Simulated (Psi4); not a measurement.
# SiHClF2 (SMILES F[SiH](F)Cl): wB97M-V/6-311+G(d,p)

Aim: the vertical singlet–triplet gap of SiHClF2 at wB97M-V/6-311+G**, from 2 runs. 

Program for the calculation: Psi4 1.11.

2 further runs of the same task are left out: 2 set aside as unsound or not needed.

### Step 1. The molecule

SiHClF2 has 5 atoms, charge 0, and is taken as a singlet. SMILES: `F[SiH](F)Cl`. The shape is that of a PBE0-D4/def2-TZVP optimisation.

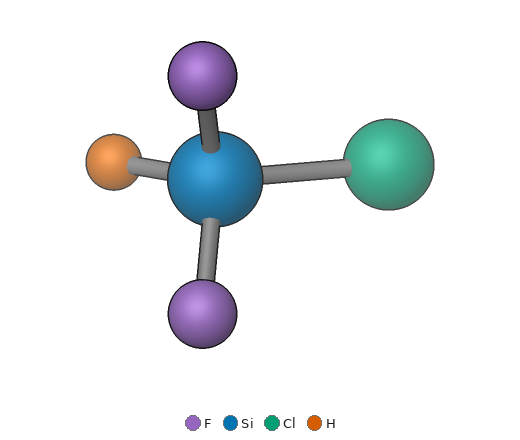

The structure, seen from a chosen angle (fluorine purple, silicon blue, chlorine teal, hydrogen orange).

### Step 2. The energy at wB97M-V/6-311+G(d,p)

Contents of clf2hsi.xyz:

```xyz
5
ClF2HSi
F     -0.339600    -0.621400     1.420100
Si     0.095900    -0.000200     0.037800
F     -0.033500     1.566800     0.156500
Cl    -1.157500    -0.656000    -1.401500
H      1.484600    -0.363000    -0.254200
```

Contents of job.py:

```python
import psi4

psi4.set_memory('1600 MB')
psi4.set_num_threads(1)
psi4.core.set_output_file('clf2hsi.out', False)

with open('clf2hsi.xyz') as f:
    atoms = ''.join(f.readlines()[2:])
geom = psi4.geometry('0 1\n' + atoms + 'symmetry c1\nno_reorient\nno_com')

options = {'basis': '6-311+G**', 'puream': True, 'e_convergence': 1e-09, 'd_convergence': 1e-08, 'scf_type': 'pk', 'dft_radial_points': 99, 'dft_spherical_points': 590}
psi4.set_options(options)

energy_value = psi4.energy("wb97m-v")
print(f'wb97m-v energy: {energy_value:.10f} Eh')
for k, v in sorted(psi4.core.scalar_variables().items()):
    print(f'{k:45s} {v:18.10f}')
```

On the command line:

```
$ python job.py
```

clf2hsi.out:

```text
[...]
  Running in c1 symmetry.
[...]
  Nuclear repulsion =  230.926516139271200
[...]
  Multiplicity = 1
[...]
  Nalpha       = 25
  Nbeta        = 25
[...]
    Number of basis functions: 110
[...]
   @RKS iter   1:  -950.05563006368743   -3.89599e-01   5.06648e-03 DIIS/ADIIS
[...]
   @RKS iter  11:  -950.14567795604069   -2.27374e-12   3.66459e-09 DIIS
[...]
    Orbital Energies [Eh]
    ---------------------
    Doubly Occupied:
       1A   -101.907628     2A    -66.525733     3A    -24.932523
       4A    -24.932515     5A     -9.673482     6A     -7.377475
       7A     -7.371681     8A     -7.371635     9A     -5.557980
      10A     -3.873880    11A     -3.873317    12A     -3.870048
      13A     -1.376745    14A     -1.357267    15A     -0.986512
      16A     -0.718205    17A     -0.640992    18A     -0.625577
      19A     -0.617125    20A     -0.579131    21A     -0.563836
      22A     -0.555928    23A     -0.493632    24A     -0.460826
      25A     -0.456052
[...]
  @RKS Final Energy:  -950.14567795604069
   => Energetics <=
    Nuclear Repulsion Energy =            230.9265161392712002
    One-Electron Energy =               -1775.1909442462597326
    Two-Electron Energy =                 647.5348331104769386
    DFT Exchange-Correlation Energy =     -53.6236745470741027
    Empirical Dispersion Energy =           0.0000000000000000
    VV10 Nonlocal Energy =                  0.2075915875450474
    Total Energy =                       -950.1456779560406858
[...]
 Multipole Moments:
 ------------------------------------------------------------------------------------
     Multipole            Electronic (a.u.)      Nuclear  (a.u.)        Total (a.u.)
 ------------------------------------------------------------------------------------
 L = 1.  Multiply by 2.5417464519 to convert [e a0] to [Debye]
 Dipole X            :         38.6537821          -38.1879635            0.4658186
 Dipole Y            :          5.4832297           -5.6865639           -0.2033341
 Dipole Z            :         17.4507247          -17.6899152           -0.2391905
 Magnitude           :                                                    0.5617329
[...]
```

On the terminal:

```text
wb97m-v energy: -950.1456779560 Eh
CURRENT ENERGY                                   -950.1456779560
CURRENT REFERENCE ENERGY                         -950.1456779560
DD SOLVATION ENERGY                                 0.0000000000
DFT FUNCTIONAL TOTAL ENERGY                      -950.1456779560
DFT TOTAL ENERGY                                 -950.1456779560
DFT VV10 ENERGY                                     0.2075915875
DFT XC ENERGY                                     -53.6236745471
GRID ELECTRONS ALPHA                               25.0000005923
GRID ELECTRONS BETA                                25.0000005923
GRID ELECTRONS TOTAL                               50.0000011846
NUCLEAR REPULSION ENERGY                          230.9265161393
ONE-ELECTRON ENERGY                             -1775.1909442463
PCM POLARIZATION ENERGY                             0.0000000000
PE ENERGY                                           0.0000000000
SCF ITERATION ENERGY                             -950.1456779560
SCF ITERATIONS                                     11.0000000000
SCF TOTAL ENERGY                                 -950.1456779560
TWO-ELECTRON ENERGY                               647.5348331105
XC GRID RADIAL POINTS                              99.0000000000
XC GRID SPHERICAL POINTS                          590.0000000000
XC GRID TOTAL POINTS                           282590.0000000000
```

It took 49 s on 1 thread of Intel Xeon 6975P-C (Granite Rapids), shared host; peak memory 0.68 GiB.

### Step 3. The triplet at the same level

Contents of input.dat:

```
memory 1600 MB

molecule {
  0 3
  F
  Si 1 1.576802
  F 2 1.576808 1 107.62905
  Cl 2 2.018086 1 109.00588 3 -118.09049
  H 2 1.46471 1 109.81858 3 119.51064
  units angstrom
  symmetry c1
}

set basis 6-311+G**
set reference uks
set puream true
set e_convergence 1e-09
set d_convergence 1e-08
set scf_type pk
set dft_radial_points 99
set dft_spherical_points 590
set maxiter 200

E = energy('wb97m-v')
```

On the command line:

```
$ psi4 -n 1 input.dat output.dat
```

output.dat:

```text
[...]
  Running in c1 symmetry.
[...]
  Nuclear repulsion =  230.926474705941473
[...]
  Multiplicity = 3
[...]
  Nalpha       = 26
  Nbeta        = 24
[...]
    Number of basis functions: 110
[...]
   @UKS iter   1:  -949.69309955771064   -2.70614e-02   5.36634e-03 ADIIS/DIIS
[...]
   @UKS iter  28:  -949.80883844020684   -6.84395e-11   8.54578e-09 DIIS
[...]
   @S^2 Observed:                2.006105457E+00
[...]
    Orbital Energies [Eh]
    ---------------------
    Alpha Occupied:
       1A   -102.005987     2A    -66.527279     3A    -24.928244
       4A    -24.928175     5A     -9.768431     6A     -7.478906
       7A     -7.468103     8A     -7.463328     9A     -5.560044
      10A     -3.877304    11A     -3.874587    12A     -3.873663
      13A     -1.373350    14A     -1.353576    15A     -1.065868
      16A     -0.736996    17A     -0.641024    18A     -0.640119
      19A     -0.635954    20A     -0.584907    21A     -0.579402
      22A     -0.560439    23A     -0.546334    24A     -0.540827
      25A     -0.525332    26A     -0.133676
    Alpha Virtual:
[...]
  @UKS Final Energy:  -949.80883844020684
   => Energetics <=
    Nuclear Repulsion Energy =            230.9264747059414731
    One-Electron Energy =               -1773.5578595913602840
    Two-Electron Energy =                 646.1617066227211126
    DFT Exchange-Correlation Energy =     -53.5458554486971465
    Empirical Dispersion Energy =           0.0000000000000000
    VV10 Nonlocal Energy =                  0.2066952711879421
    Total Energy =                       -949.8088384402068414
[...]
 Multipole Moments:
 ------------------------------------------------------------------------------------
     Multipole            Electronic (a.u.)      Nuclear  (a.u.)        Total (a.u.)
 ------------------------------------------------------------------------------------
 L = 1.  Multiply by 2.5417464519 to convert [e a0] to [Debye]
 Dipole X            :         -2.3334338            1.6229803           -0.7104534
 Dipole Y            :         -0.7600512            1.2956843            0.5356331
 Dipole Z            :         -0.5571374            0.9478695            0.3907321
 Magnitude           :                                                    0.9717605
[...]
```

It took 2.3 min on 1 thread of Intel Xeon 6975P-C (Granite Rapids), shared host; peak memory 0.68 GiB.

### Step 4. Outcome

At wB97M-V/6-311+G**:

| quantity | value |
| --- | --- |
| singlet: total energy | -950.14568 Eh |
| singlet: dipole moment | 1.43 D |
| singlet: HOMO energy | -12.41 eV |
| singlet: LUMO energy | 0.89 eV |
| singlet: HOMO–LUMO gap | 13.30 eV |
| triplet: total energy | -949.80884 Eh |
| triplet: dipole moment | 2.47 D |
| triplet: HOMO energy (highest over α and β) | -3.64 eV |
| triplet: ⟨S²⟩ | 2.006 |
| vertical energy of the triplet above the singlet | 9.166 eV |

In words: At this shape the triplet lies 9.17 eV (884 kJ/mol) above the singlet.
